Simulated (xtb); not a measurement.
**GFN1-xTB run of HSeOF5 (Se(OH)F5)**

What is the vertical singlet–triplet gap of HSeOF5 (Se(OH)F5) at GFN1-xTB? 

Program for the calculation: xtb 6.7.1.

11 further runs of the same task are left out: 11 set aside as unsound or not needed.

### Step 1. The molecule

HSeOF5: 8 atoms, total charge 0, spin state singlet. As SMILES, `O[Se](F)(F)(F)(F)F`. The shape comes from GFN2-xTB, which is rough for such elements, and wasn't checked as a minimum. This is one conformer, not always the lowest.

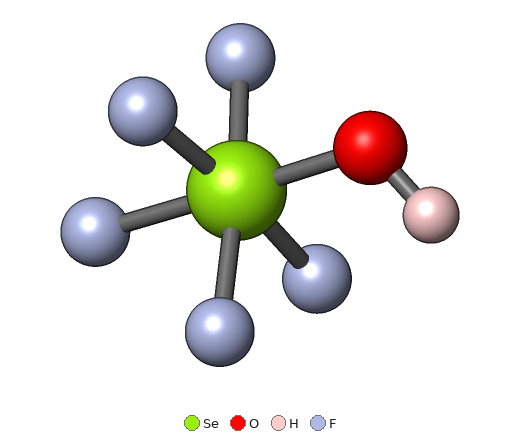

The structure, seen from a chosen angle (selenium green, oxygen red, hydrogen pink, fluorine light blue).

### Step 2. Energy and forces at GFN1-xTB

File .CHRG:

```
0
```

File .UHF:

```
0
```

File coord:

```
$coord
      0.158283460199     -0.153596939410     -0.384351396488  se
      0.144715226624     -0.186402584933      2.778521012821  o
     -1.020471004559      0.975495522793      3.550908771739  h
      0.218149983827     -0.164595145455     -3.701274279476  f
      3.413903627704     -0.148211219954     -0.503045094375  f
     -3.154822176018     -0.079368497234     -0.617449113960  f
      0.123720369379      3.162929101092     -0.570867364988  f
      0.116520512844     -3.406250236899     -0.552423638012  f
$end
```

Command:

```bash
xtb coord --grad --gfn 1 > coord.out
```

The program printed:

```text
* xtb version 6.7.1
[...]
          :  # basis functions                  36          :
[...]
          :  # electrons                        48          :
[...]
          :  Hamiltonian                  GFN1-xTB          :
[...]
          :  net charge                          0          :
          :  unpaired electrons                  0          :
[...]
   *** convergence criteria satisfied after 12 iterations ***
[...]
         ::                     SUMMARY                     ::
         :::::::::::::::::::::::::::::::::::::::::::::::::::::
         :: total energy             -34.141770104072 Eh    ::
         :: gradient norm              0.047329969097 Eh/a0 ::
         :: HOMO-LUMO gap              3.167099346161 eV    ::
         ::.................................................::
         :: SCC energy               -34.172333231665 Eh    ::
         :: -> electrostatic           0.100589133231 Eh    ::
         :: repulsion energy           0.032849643839 Eh    ::
         :: dispersion energy         -0.002286516247 Eh    ::
         :: halogen bond corr.         0.000000000000 Eh    ::
         :: add. restraining           0.000000000000 Eh    ::
         :: total charge              -0.000000000000 e     ::
         :::::::::::::::::::::::::::::::::::::::::::::::::::::
[...]
        24        2.0000           -0.5878155             -15.9953 (HOMO)
        25                         -0.4714268             -12.8282 (LUMO)
[...]
     #   Z sym  total        # sym  WBO       # sym  WBO       # sym  WBO
 ---------------------------------------------------------------------------
     1  34      4.974 --     2      0.993     8      0.828     5      0.827
                             7      0.783     6      0.783     4      0.756
     2   8      2.200 --     1      0.993     3      0.808     7      0.101
                             6      0.101
     3   1      0.837 --     2      0.808
     4   9      1.235 --     1      0.756     8      0.115     5      0.115
                             7      0.110     6      0.110
     5   9      1.254 --     1      0.827     4      0.115     8      0.104
     6   9      1.211 --     1      0.783     4      0.110     2      0.101
     7   9      1.211 --     1      0.783     4      0.110     2      0.101
     8   9      1.254 --     1      0.828     4      0.115     5      0.104
 ---------------------------------------------------------------------------
[...]
          | TOTAL ENERGY              -34.141770104072 Eh   |
          | GRADIENT NORM               0.047329969097 Eh/α |
          | HOMO-LUMO GAP               3.167099346161 eV   |
           -------------------------------------------------
[...]
```

Standard error:

```text
normal termination of xtb
```

It took 0.029 s on 1 thread of Arm Neoverse V1, shared host.

### Step 3. The triplet, same level

File detailed.inp:

```
$chrg 0
$spin 2
$end
```

File struc.xyz:

```xyz
8

Se     0.08376000    -0.08128000    -0.20339000
O      0.07658000    -0.09864000     1.47033000
H     -0.54001000     0.51621000     1.87906000
F      0.11544000    -0.08710000    -1.95863000
F      1.80656000    -0.07843000    -0.26620000
F     -1.66946000    -0.04200000    -0.32674000
F      0.06547000     1.67375000    -0.30209000
F      0.06166000    -1.80251000    -0.29233000
```

Command:

```bash
xtb struc.xyz -I detailed.inp --gfn 1 --grad > struc.out 2> xtb.err
```

The program printed:

```text
* xtb version 6.7.1
[...]
          :  # basis functions                  36          :
[...]
          :  # electrons                        48          :
[...]
          :  Hamiltonian                  GFN1-xTB          :
[...]
          :  net charge                          0          :
          :  unpaired electrons                  2          :
[...]
   *** convergence criteria satisfied after 23 iterations ***
[...]
         ::                     SUMMARY                     ::
         :::::::::::::::::::::::::::::::::::::::::::::::::::::
         :: total energy             -34.023359529585 Eh    ::
         :: gradient norm              0.130931444872 Eh/a0 ::
         :: HOMO-LUMO gap              8.238042508344 eV    ::
         ::.................................................::
         :: SCC energy               -34.053922657179 Eh    ::
         :: -> electrostatic           0.096306198031 Eh    ::
         :: repulsion energy           0.032849643841 Eh    ::
         :: dispersion energy         -0.002286516247 Eh    ::
         :: halogen bond corr.         0.000000000000 Eh    ::
         :: add. restraining           0.000000000000 Eh    ::
         :: total charge               0.000000000000 e     ::
         :::::::::::::::::::::::::::::::::::::::::::::::::::::
[...]
        25        1.0000           -0.4712478             -12.8233 (HOMO)
        26                         -0.1685053              -4.5853 (LUMO)
[...]
     #   Z sym  total        # sym  WBO       # sym  WBO       # sym  WBO
 ---------------------------------------------------------------------------
     1  34      4.794 --     2      1.018     8      0.797     5      0.797
                             7      0.738     6      0.738     4      0.701
     2   8      2.171 --     1      1.018     3      0.817
     3   1      0.847 --     2      0.817
     4   9      1.088 --     1      0.701
     5   9      1.155 --     1      0.797
     6   9      1.087 --     1      0.738
     7   9      1.087 --     1      0.738
     8   9      1.155 --     1      0.797
 ---------------------------------------------------------------------------
[...]
          | TOTAL ENERGY              -34.023359529585 Eh   |
          | GRADIENT NORM               0.130931444872 Eh/α |
          | HOMO-LUMO GAP               8.238042508344 eV   |
           -------------------------------------------------
[...]
```

Standard error:

```text
normal termination of xtb
```

Run time: 0.031 s. Hardware: 1 thread of Arm Neoverse V1, shared host.

### Step 4. Outcome

At GFN1-xTB:

| quantity | value |
| --- | --- |
| singlet: total energy | -34.14177 Eh |
| singlet: dipole moment | 3.35 D |
| singlet: HOMO energy | -16.00 eV |
| singlet: LUMO energy | -12.83 eV |
| singlet: HOMO–LUMO gap | 3.17 eV |
| singlet: dispersion energy | -6.00 kJ/mol |
| singlet: largest force on an atom | 1.972 eV/Å |
| triplet: total energy | -34.02336 Eh |
| triplet: dipole moment | 2.99 D |
| triplet: HOMO energy (partly filled) | -12.82 eV |
| triplet: LUMO energy | -4.59 eV |
| triplet: dispersion energy | -6.00 kJ/mol |
| triplet: largest force on an atom | 3.597 eV/Å |
| vertical energy of the triplet above the singlet | 3.222 eV |

What this shows: The method runs without spin polarisation, so open shells lack the exchange term that lowers high spin: such gaps come out too high and can have the wrong sign. The largest force (singlet) is 1.97 eV/Å: the shape isn't a stationary point for this species at this level. At this shape the triplet lies 3.22 eV (74 kcal/mol) above the singlet. Mulliken charges (singlet) run from -0.40 on O2 to +0.78 on Se1. Mulliken charges (triplet) run from -0.42 on O2 to +0.78 on Se1.
